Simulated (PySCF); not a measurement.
# C₂H₈OSeSi: core binding energies at several levels of theory, part 2 of 3

PySCF 2.14.0. Atoms count from 0. Earlier steps stand in the parts before.

## (5) Core holes by ΔSCF: PBE0, X2C

What the job is given:

```
{"job": {"kind": "xps", "xc": "PBE0"}, "charge": 0, "multiplicity": 1}
C     -1.654952     0.279672     1.005371
C     -0.795040     0.182837    -0.252602
Si     1.019343    -0.065224     0.105655
O      1.107232    -1.410768     1.086631
Se     2.175355    -0.386904    -1.850652
H     -2.721143     0.400712     0.758373
H     -1.552809    -0.624336     1.624443
H     -1.362980     1.139473     1.629518
H     -1.125125    -0.658049    -0.887487
H     -0.889004     1.088559    -0.875971
H      1.637803     1.127452     0.763114
H      1.980612    -1.795545     1.206103
H      3.257309     0.523265    -1.450585
```

Method: delta-SCF UKS PBE0, pcX-2 on the ionised atom, pcseg-1 elsewhere, spin-free X2C.

The program printed:

```text
ground state, core basis on atom 0 (C), 158 functions
  cycle   1  E = -2869.05991095  |g| = 6.98e-01
  cycle   2  E = -2868.92869127  |g| = 1.07e+00
  cycle   3  E = -2869.16055006  |g| = 1.02e-01
  cycle   4  E = -2869.16284766  |g| = 3.45e-02
  cycle   5  E = -2869.16315801  |g| = 6.64e-03
  cycle   6  E = -2869.16317269  |g| = 1.83e-03
  cycle   7  E = -2869.16317359  |g| = 4.47e-04
  E(ground) = -2869.16604475 Eh
hole in C 1s of atom 0
  cycle   1  E = -2857.94634555  |g| = 1.51e+00
  cycle   2  E = -2857.58963967  |g| = 1.58e+00
  cycle   3  E = -2858.47181555  |g| = 2.46e-01
  cycle   4  E = -2858.49643722  |g| = 5.13e-02
  cycle   5  E = -2858.49765938  |g| = 2.31e-02
  cycle   6  E = -2858.49793507  |g| = 5.95e-03
  cycle   7  E = -2858.49795288  |g| = 2.59e-03
  cycle   8  E = -2858.49795735  |g| = 1.09e-03
  cycle   9  E = -2858.49795881  |g| = 4.12e-04
  E(ion) = -2858.50082496 Eh   <S^2> = 0.7630   hole on atom = 1.000   binding energy = 290.215 eV
ground state, core basis on atom 1 (C), 158 functions
  cycle   1  E = -2869.16436555  |g| = 5.78e-02
  cycle   2  E = -2869.16435817  |g| = 1.30e-02
  cycle   3  E = -2869.16435340  |g| = 1.38e-02
  cycle   4  E = -2869.16439977  |g| = 8.87e-04
  cycle   5  E = -2869.16440257  |g| = 1.90e-04
  E(ground) = -2869.16746896 Eh
hole in C 1s of atom 1
  cycle   1  E = -2857.94636561  |g| = 1.52e+00
  cycle   2  E = -2857.50842416  |g| = 1.66e+00
  cycle   3  E = -2858.48367652  |g| = 2.60e-01
  cycle   4  E = -2858.51097660  |g| = 6.94e-02
  cycle   5  E = -2858.51326762  |g| = 2.69e-02
  cycle   6  E = -2858.51359704  |g| = 6.79e-03
  cycle   7  E = -2858.51361902  |g| = 2.64e-03
  cycle   8  E = -2858.51362431  |g| = 8.80e-04
  cycle   9  E = -2858.51362566  |g| = 3.10e-04
  E(ion) = -2858.51663641 Eh   <S^2> = 0.7632   hole on atom = 1.000   binding energy = 289.824 eV
ground state, core basis on atom 2 (Si), 169 functions
  cycle   1  E = -2869.23840325  |g| = 2.11e-01
  cycle   2  E = -2869.23845839  |g| = 3.87e-02
  cycle   3  E = -2869.23847922  |g| = 3.17e-02
  cycle   4  E = -2869.23870799  |g| = 4.09e-03
  cycle   5  E = -2869.23871264  |g| = 5.32e-04
  cycle   6  E = -2869.23871148  |g| = 1.15e-04
  E(ground) = -2869.24110006 Eh
hole in Si 1s of atom 2
  cycle   1  E = -2800.35033140  |g| = 4.39e+00
  cycle   2  E = -2800.38616080  |g| = 2.10e+00
  cycle   3  E = -2800.96166088  |g| = 8.48e-01
  cycle   4  E = -2801.38531184  |g| = 2.73e-01
  cycle   5  E = -2801.43155451  |g| = 5.38e-02
  cycle   6  E = -2801.43239720  |g| = 3.27e-02
  cycle   7  E = -2801.43281659  |g| = 7.24e-03
  cycle   8  E = -2801.43284583  |g| = 1.49e-03
  cycle   9  E = -2801.43284680  |g| = 5.00e-04
  cycle  10  E = -2801.43284784  |g| = 1.43e-04
  E(ion) = -2801.43528130 Eh   <S^2> = 0.7519   hole on atom = 1.000   binding energy = 1845.090 eV
hole in Si 2p of atom 2
  cycle   1  E = -2864.96420061  |g| = 1.23e+00
  cycle   2  E = -2864.75412126  |g| = 1.16e+00
  cycle   3  E = -2865.23422678  |g| = 3.09e-01
  cycle   4  E = -2865.29615604  |g| = 6.75e-02
  cycle   5  E = -2865.29867958  |g| = 2.37e-02
  cycle   6  E = -2865.29892876  |g| = 7.49e-03
  cycle   7  E = -2865.29895192  |g| = 1.82e-03
  cycle   8  E = -2865.29895299  |g| = 6.28e-04
  cycle   9  E = -2865.29895487  |g| = 2.56e-04
  E(ion) = -2865.30134237 Eh   <S^2> = 0.7535   hole on atom = 1.002   binding energy = 107.206 eV
  2p3/2 = 106.955 eV   2p1/2 = 107.574 eV
ground state, core basis on atom 3 (O), 158 functions
  cycle   1  E = -2869.19502512  |g| = 9.12e-02
  cycle   2  E = -2869.19490833  |g| = 3.75e-02
  cycle   3  E = -2869.19486728  |g| = 4.13e-02
  cycle   4  E = -2869.19516740  |g| = 2.56e-03
  cycle   5  E = -2869.19517037  |g| = 3.71e-04
  E(ground) = -2869.19765539 Eh
hole in O 1s of atom 3
  cycle   1  E = -2848.61886506  |g| = 2.23e+00
  cycle   2  E = -2848.01839756  |g| = 2.18e+00
  cycle   3  E = -2849.34383331  |g| = 4.16e-01
  cycle   4  E = -2849.40408364  |g| = 2.15e-01
  cycle   5  E = -2849.43516741  |g| = 4.71e-02
  cycle   6  E = -2849.43643672  |g| = 9.71e-03
  cycle   7  E = -2849.43649827  |g| = 3.15e-03
  cycle   8  E = -2849.43650346  |g| = 1.30e-03
  cycle   9  E = -2849.43650469  |g| = 3.87e-04
  E(ion) = -2849.43881105 Eh   <S^2> = 0.7580   hole on atom = 1.000   binding energy = 537.666 eV
```

It took 56 s on 1 thread of Arm Neoverse V1, shared host; peak memory 0.67 GiB.

Binding energies by hole, beside the orbital energy of the ground state; the difference holds orbital relaxation and, for a density functional, its self-interaction error:

| hole | stands for | environment | ΔSCF (eV; 2p as the shell's mean) | −ε (eV) | ⟨S²⟩ |
| --- | --- | --- | --- | --- | --- |
| C1s on C0 | C0 | methyl carbon | 290.22 | 278.2 | 0.763 |
| C1s on C1 | C1 | sp3 CH2 bonded to Si | 289.82 | 278.3 | 0.763 |
| Si1s on Si2 | Si2 | silicon bonded to C, O, Se, H | 1845.09 | 1807.5 | 0.752 |
| Si2p on Si2 | Si2 | silicon bonded to C, O, Se, H | 107.16 | 100.3 | 0.753 |
| O1s on O3 | O3 | oxygen bonded to Si, H | 537.67 | 523.1 | 0.758 |

With the spin-orbit splitting: Si2 2p3/2 106.96, 2p1/2 107.57 eV. The table gives each 2p level as the mean over the whole 2p shell (two parts 2p3/2, one part 2p1/2), which differs a little from the single hole in the log.

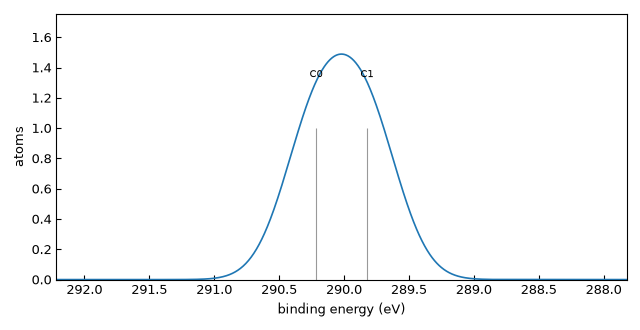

The C1s photoelectron lines, weighted by the number of atoms. Lines are broadened to a width of 0.60 eV (Gaussian).

## (6) Core holes by ΔSCF: PBE, X2C

Same as in step 5 but for these lines:

```diff
@@ -1,2 +1,2 @@
-{"job": {"kind": "xps", "xc": "PBE0"}, "charge": 0, "multiplicity": 1}
+{"job": {"kind": "xps", "xc": "PBE"}, "charge": 0, "multiplicity": 1}
 C     -1.654952     0.279672     1.005371
```

Level: delta-SCF UKS PBE, pcX-2 on the ionised atom, pcseg-1 elsewhere, spin-free X2C.

The program printed:

```text
ground state, core basis on atom 0 (C), 158 functions
  cycle   1  E = -2868.89098103  |g| = 8.60e-01
  cycle   2  E = -2868.28759409  |g| = 1.87e+00
  cycle   3  E = -2869.03617615  |g| = 2.44e-01
  cycle   4  E = -2869.05038168  |g| = 9.42e-02
  cycle   5  E = -2869.05248916  |g| = 2.41e-02
  cycle   6  E = -2869.05266833  |g| = 6.07e-03
  cycle   7  E = -2869.05267421  |g| = 2.06e-03
  cycle   8  E = -2869.05267670  |g| = 4.65e-04
  E(ground) = -2869.05660509 Eh
hole in C 1s of atom 0
  cycle   1  E = -2857.84813680  |g| = 1.52e+00
  cycle   2  E = -2854.63452285  |g| = 2.56e+00
  cycle   3  E = -2858.16289445  |g| = 5.70e-01
  cycle   4  E = -2858.33371925  |g| = 3.28e-01
  cycle   5  E = -2858.38854539  |g| = 1.53e-01
  cycle   6  E = -2858.40001868  |g| = 5.68e-02
  cycle   7  E = -2858.40123768  |g| = 1.87e-02
  cycle   8  E = -2858.40140427  |g| = 4.61e-03
  cycle   9  E = -2858.40141871  |g| = 1.39e-03
  cycle  10  E = -2858.40142184  |g| = 3.75e-04
  E(ion) = -2858.40532639 Eh   <S^2> = 0.7606   hole on atom = 1.000   binding energy = 289.836 eV
ground state, core basis on atom 1 (C), 158 functions
  cycle   1  E = -2869.05342504  |g| = 7.18e-02
  cycle   2  E = -2869.05336298  |g| = 1.96e-02
  cycle   3  E = -2869.05323839  |g| = 2.92e-02
  cycle   4  E = -2869.05345535  |g| = 2.03e-03
  cycle   5  E = -2869.05345350  |g| = 6.54e-04
  cycle   6  E = -2869.05345568  |g| = 1.30e-04
  E(ground) = -2869.05764273 Eh
hole in C 1s of atom 1
  cycle   1  E = -2857.84752691  |g| = 1.53e+00
  cycle   2  E = -2856.14897336  |g| = 2.32e+00
  cycle   3  E = -2858.31581197  |g| = 4.07e-01
  cycle   4  E = -2858.36470527  |g| = 2.73e-01
  cycle   5  E = -2858.41155177  |g| = 8.77e-02
  cycle   6  E = -2858.41644018  |g| = 1.26e-02
  cycle   7  E = -2858.41654414  |g| = 4.04e-03
  cycle   8  E = -2858.41655254  |g| = 1.47e-03
  cycle   9  E = -2858.41655497  |g| = 9.08e-04
  cycle  10  E = -2858.41655521  |g| = 4.52e-04
  E(ion) = -2858.42064838 Eh   <S^2> = 0.7608   hole on atom = 1.000   binding energy = 289.447 eV
ground state, core basis on atom 2 (Si), 169 functions
  cycle   1  E = -2869.12792455  |g| = 2.70e-01
  cycle   2  E = -2869.12775512  |g| = 5.98e-02
  cycle   3  E = -2869.12738659  |g| = 6.20e-02
  cycle   4  E = -2869.12830726  |g| = 1.11e-02
  cycle   5  E = -2869.12834959  |g| = 2.01e-03
  cycle   6  E = -2869.12834767  |g| = 5.61e-04
  cycle   7  E = -2869.12834811  |g| = 1.47e-04
  E(ground) = -2869.13170544 Eh
hole in Si 1s of atom 2
  cycle   1  E = -2800.27696670  |g| = 4.42e+00
  cycle   2  E = -2799.11640714  |g| = 2.75e+00
  cycle   3  E = -2800.09183444  |g| = 1.30e+00
  cycle   4  E = -2801.21108341  |g| = 4.86e-01
  cycle   5  E = -2801.35544974  |g| = 1.64e-01
  cycle   6  E = -2801.36064872  |g| = 1.37e-01
  cycle   7  E = -2801.36855076  |g| = 3.03e-02
  cycle   8  E = -2801.36908976  |g| = 8.35e-03
  cycle   9  E = -2801.36912538  |g| = 2.57e-03
  cycle  10  E = -2801.36912879  |g| = 6.51e-04
  cycle  11  E = -2801.36912911  |g| = 1.72e-04
  E(ion) = -2801.37254180 Eh   <S^2> = 0.7515   hole on atom = 1.000   binding energy = 1843.821 eV
hole in Si 2p of atom 2
  cycle   1  E = -2864.86618226  |g| = 1.24e+00
  cycle   2  E = -2863.93890626  |g| = 1.67e+00
  cycle   3  E = -2865.01589176  |g| = 4.98e-01
  cycle   4  E = -2865.18575384  |g| = 1.65e-01
  cycle   5  E = -2865.19974629  |g| = 1.00e-01
  cycle   6  E = -2865.20401782  |g| = 3.12e-02
  cycle   7  E = -2865.20440100  |g| = 7.61e-03
  cycle   8  E = -2865.20443327  |g| = 2.59e-03
  cycle   9  E = -2865.20444001  |g| = 7.46e-04
  cycle  10  E = -2865.20444002  |g| = 1.78e-04
  E(ion) = -2865.20779454 Eh   <S^2> = 0.7521   hole on atom = 1.002   binding energy = 106.775 eV
  2p3/2 = 106.514 eV   2p1/2 = 107.141 eV
ground state, core basis on atom 3 (O), 158 functions
  cycle   1  E = -2869.08381495  |g| = 1.15e-01
  cycle   2  E = -2869.08317393  |g| = 6.50e-02
  cycle   3  E = -2869.08270934  |g| = 8.36e-02
  cycle   4  E = -2869.08403506  |g| = 7.91e-03
  cycle   5  E = -2869.08405564  |g| = 1.23e-03
  cycle   6  E = -2869.08405326  |g| = 2.40e-04
  E(ground) = -2869.08752733 Eh
hole in O 1s of atom 3
  cycle   1  E = -2848.51685419  |g| = 2.25e+00
  cycle   2  E = -2846.18183640  |g| = 2.78e+00
  cycle   3  E = -2849.00127069  |g| = 7.30e-01
  cycle   4  E = -2849.19449958  |g| = 4.43e-01
  cycle   5  E = -2849.31644575  |g| = 1.68e-01
  cycle   6  E = -2849.33600920  |g| = 4.43e-02
  cycle   7  E = -2849.33720274  |g| = 1.68e-02
  cycle   8  E = -2849.33735028  |g| = 4.81e-03
  cycle   9  E = -2849.33736287  |g| = 8.94e-04
  cycle  10  E = -2849.33736207  |g| = 3.88e-04
  E(ion) = -2849.34058324 Eh   <S^2> = 0.7566   hole on atom = 1.000   binding energy = 537.342 eV
```

It took 25 s on 1 thread of Arm Neoverse V1, shared host; peak memory 0.68 GiB.

The holes in one table. −ε is the ground-state orbital energy:

```csv
hole,stands for,environment,ΔSCF (eV; 2p as the shell's mean),−ε (eV),⟨S²⟩
C1s on C0,C0,methyl carbon,289.84,269.0,0.761
C1s on C1,C1,sp3 CH2 bonded to Si,289.45,269.0,0.761
Si1s on Si2,Si2,"silicon bonded to C, O, Se, H",1843.82,1784.2,0.751
Si2p on Si2,Si2,"silicon bonded to C, O, Se, H",106.72,94.7,0.752
O1s on O3,O3,"oxygen bonded to Si, H",537.34,510.6,0.757
```

With the spin-orbit splitting: Si2 2p3/2 106.51, 2p1/2 107.14 eV. The table gives each 2p level as the mean over the whole 2p shell (two parts 2p3/2, one part 2p1/2), which differs a little from the single hole in the log.

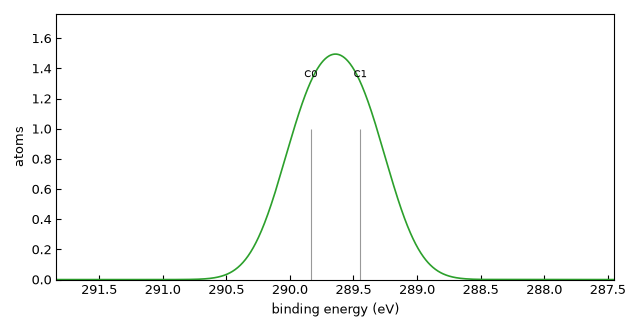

The C1s photoelectron lines, weighted by the number of atoms. Lines are broadened to a width of 0.60 eV (Gaussian).

## (7) X-ray photoelectron lines: HF, X2C

Same as in step 6 but for these lines:

```diff
@@ -1,2 +1,2 @@
-{"job": {"kind": "xps", "xc": "PBE"}, "charge": 0, "multiplicity": 1}
+{"job": {"kind": "xps", "xc": "HF"}, "charge": 0, "multiplicity": 1}
 C     -1.654952     0.279672     1.005371
```

With the program's defaults for keys left out, this is: delta-SCF UKS HF, pcX-2 on the ionised atom, pcseg-1 elsewhere, spin-free X2C.

The program printed:

```text
ground state, core basis on atom 0 (C), 158 functions
  cycle   1  E = -2866.35092837  |g| = 5.50e-01
  cycle   2  E = -2866.41927304  |g| = 2.94e-01
  cycle   3  E = -2866.43690176  |g| = 6.50e-02
  cycle   4  E = -2866.43823437  |g| = 1.38e-02
  cycle   5  E = -2866.43831441  |g| = 3.09e-03
  cycle   6  E = -2866.43832073  |g| = 9.34e-04
  cycle   7  E = -2866.43832147  |g| = 2.81e-04
  E(ground) = -2866.43832147 Eh
hole in C 1s of atom 0
  cycle   1  E = -2855.20942305  |g| = 1.49e+00
  cycle   2  E = -2855.57215927  |g| = 7.48e-01
  cycle   3  E = -2855.75518764  |g| = 1.00e-01
  cycle   4  E = -2855.75952315  |g| = 2.11e-02
  cycle   5  E = -2855.76013085  |g| = 1.36e-02
  cycle   6  E = -2855.76051302  |g| = 6.98e-03
  cycle   7  E = -2855.76062707  |g| = 2.35e-03
  cycle   8  E = -2855.76063705  |g| = 8.60e-04
  cycle   9  E = -2855.76063791  |g| = 2.69e-04
  E(ion) = -2855.76063791 Eh   <S^2> = 0.7869   hole on atom = 1.000   binding energy = 290.555 eV
ground state, core basis on atom 1 (C), 158 functions
  cycle   1  E = -2866.44091196  |g| = 2.60e-02
  cycle   2  E = -2866.44097836  |g| = 3.64e-03
  cycle   3  E = -2866.44098150  |g| = 1.40e-03
  cycle   4  E = -2866.44098203  |g| = 2.22e-04
  E(ground) = -2866.44098203 Eh
hole in C 1s of atom 1
  cycle   1  E = -2855.21663516  |g| = 1.50e+00
  cycle   2  E = -2855.56513932  |g| = 7.95e-01
  cycle   3  E = -2855.77646726  |g| = 1.06e-01
  cycle   4  E = -2855.78129789  |g| = 2.11e-02
  cycle   5  E = -2855.78185528  |g| = 1.36e-02
  cycle   6  E = -2855.78216949  |g| = 7.83e-03
  cycle   7  E = -2855.78230369  |g| = 2.56e-03
  cycle   8  E = -2855.78231679  |g| = 8.20e-04
  cycle   9  E = -2855.78231780  |g| = 2.98e-04
  E(ion) = -2855.78231780 Eh   <S^2> = 0.7854   hole on atom = 1.000   binding energy = 290.037 eV
ground state, core basis on atom 2 (Si), 169 functions
  cycle   1  E = -2866.51570959  |g| = 7.70e-02
  cycle   2  E = -2866.51606069  |g| = 1.07e-02
  cycle   3  E = -2866.51608372  |g| = 3.73e-03
  cycle   4  E = -2866.51608769  |g| = 8.72e-04
  cycle   5  E = -2866.51608808  |g| = 2.20e-04
  E(ground) = -2866.51608808 Eh
hole in Si 1s of atom 2
  cycle   1  E = -2797.53500151  |g| = 4.32e+00
  cycle   2  E = -2798.43338084  |g| = 1.06e+00
  cycle   3  E = -2798.57732449  |g| = 1.61e-01
  cycle   4  E = -2798.58882450  |g| = 4.91e-02
  cycle   5  E = -2798.59009115  |g| = 1.03e-02
  cycle   6  E = -2798.59019008  |g| = 4.90e-03
  cycle   7  E = -2798.59022701  |g| = 1.91e-03
  cycle   8  E = -2798.59023746  |g| = 8.98e-04
  cycle   9  E = -2798.59024010  |g| = 4.75e-04
  E(ion) = -2798.59024010 Eh   <S^2> = 0.7549   hole on atom = 1.000   binding energy = 1848.356 eV
hole in Si 2p of atom 2
  cycle   1  E = -2862.25105098  |g| = 1.21e+00
  cycle   2  E = -2862.51064597  |g| = 4.71e-01
  cycle   3  E = -2862.57449924  |g| = 6.63e-02
  cycle   4  E = -2862.57701318  |g| = 2.25e-02
  cycle   5  E = -2862.57744666  |g| = 9.09e-03
  cycle   6  E = -2862.57756679  |g| = 5.22e-03
  cycle   7  E = -2862.57764091  |g| = 2.57e-03
  cycle   8  E = -2862.57766804  |g| = 1.16e-03
  cycle   9  E = -2862.57767383  |g| = 4.68e-04
  E(ion) = -2862.57767383 Eh   <S^2> = 0.7660   hole on atom = 1.002   binding energy = 107.170 eV
  2p3/2 = 106.953 eV   2p1/2 = 107.547 eV
ground state, core basis on atom 3 (O), 158 functions
  cycle   1  E = -2866.47230953  |g| = 3.58e-02
  cycle   2  E = -2866.47242818  |g| = 7.84e-03
  cycle   3  E = -2866.47243779  |g| = 4.38e-03
  cycle   4  E = -2866.47244109  |g| = 5.22e-04
  cycle   5  E = -2866.47244125  |g| = 1.86e-04
  E(ground) = -2866.47244125 Eh
hole in O 1s of atom 3
  cycle   1  E = -2845.89655711  |g| = 2.20e+00
  cycle   2  E = -2846.42845222  |g| = 1.14e+00
  cycle   3  E = -2846.70326216  |g| = 9.82e-02
  cycle   4  E = -2846.70606631  |g| = 1.97e-02
  cycle   5  E = -2846.70643333  |g| = 9.12e-03
  cycle   6  E = -2846.70653374  |g| = 2.96e-03
  cycle   7  E = -2846.70654415  |g| = 1.12e-03
  cycle   8  E = -2846.70654576  |g| = 3.86e-04
  E(ion) = -2846.70654576 Eh   <S^2> = 0.7682   hole on atom = 1.000   binding energy = 537.857 eV
```

Run time: 35 s. Hardware: 1 thread of Arm Neoverse V1, shared host; peak memory 0.68 GiB.

The holes in one table. −ε is the ground-state orbital energy:

| hole | stands for | environment | ΔSCF (eV; 2p as the shell's mean) | −ε (eV) | ⟨S²⟩ |
| --- | --- | --- | --- | --- | --- |
| C1s on C0 | C0 | methyl carbon | 290.55 | 305.6 | 0.787 |
| C1s on C1 | C1 | sp3 CH2 bonded to Si | 290.04 | 305.4 | 0.785 |
| Si1s on Si2 | Si2 | silicon bonded to C, O, Se, H | 1848.36 | 1877.1 | 0.755 |
| Si2p on Si2 | Si2 | silicon bonded to C, O, Se, H | 107.15 | 116.0 | 0.766 |
| O1s on O3 | O3 | oxygen bonded to Si, H | 537.86 | 559.9 | 0.768 |

With the spin-orbit splitting: Si2 2p3/2 106.95, 2p1/2 107.55 eV. The table gives each 2p level as the mean over the whole 2p shell (two parts 2p3/2, one part 2p1/2), which differs a little from the single hole in the log.

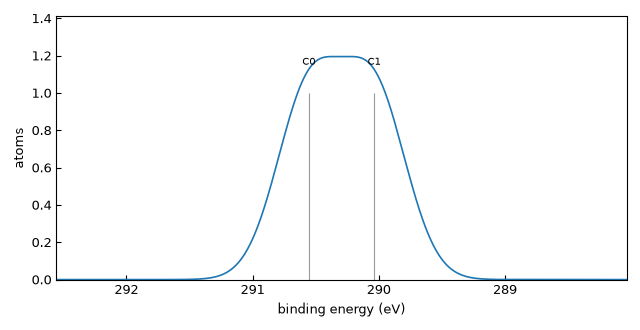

The C1s photoelectron lines, weighted by the number of atoms. Lines are broadened to a width of 0.60 eV (Gaussian).

(Part 2 of 3 ends here.)
